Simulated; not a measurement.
# Into the molecule: C₂ alkane, nitrile ends, between Ag electrodes

The density of states of C₂ alkane, nitrile ends, between Ag electrodes, layer by layer along the current (PBE). Dotted lines bound the molecule, the dashed one is the Fermi level; the scale's end colour stands for higher values too.

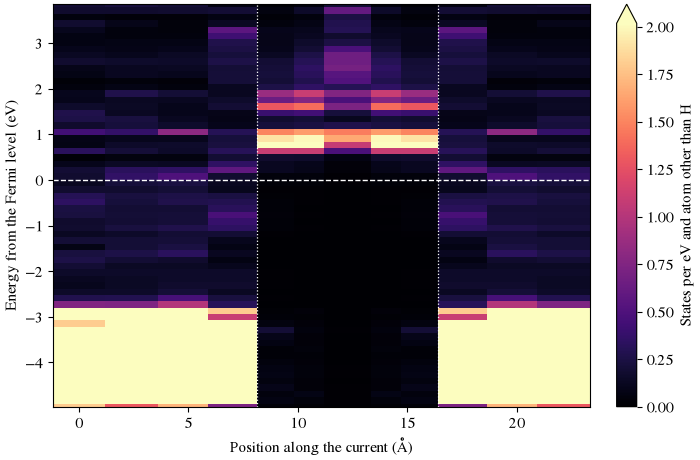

Within 0.15 eV of the Fermi level the electrodes' full layers have 0.15 to 0.36 states per eV and atom. In the molecule's layers it is about 0.035 (N) and 0.011 to 0.034 (C), counted for each atom other than hydrogen. How many electrons get through, the map alone doesn't tell. Semilocal functionals put a molecule's levels too close to the Fermi level, which as a rule makes such junctions conduct too well.

Values given without a source come from calculations.

Cost of the run (SCF, transmission and DOS, PBE, Ag47H4C4N2, 57 atoms, k-mesh 4×4×1, cutoff 420 eV): 2.8 min of wall time on 1 × NVIDIA GB200 (shared by up to 2 runs) with 16 threads of Arm Neoverse V2, shared host.
